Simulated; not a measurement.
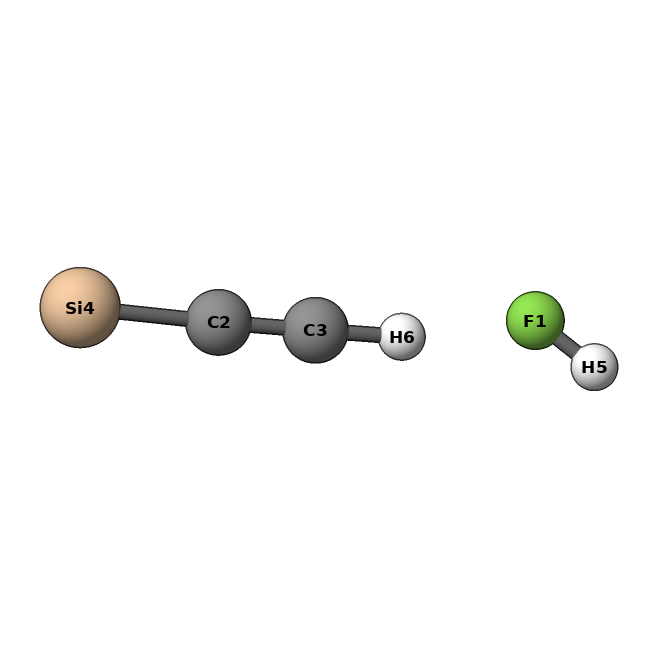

The questions are on Mulliken charges. State: charge +1, singlet. Computed geometry: PBE-D4/def2-SVP optimisation. No frequency run is at hand to confirm it as a minimum. Level of theory: RKS PBE-D4/def2-SVP.

Give the Mulliken charges atom by atom.

```json
{"atom": "F1", "value (e)": "−0.17"}
{"atom": "C2", "value (e)": "−0.04"}
{"atom": "C3", "value (e)": "0.07"}
{"atom": "Si4", "value (e)": "0.78"}
{"atom": "H5", "value (e)": "0.27"}
{"atom": "H6", "value (e)": "0.09"}
```

Mulliken values depend strongly on the basis set and can even reverse the polarity of a bond.

Run time: the run behind this (6 atoms in its input) took 22 s on 2 threads of Arm Neoverse V1. The host was shared, and the program was a development build.
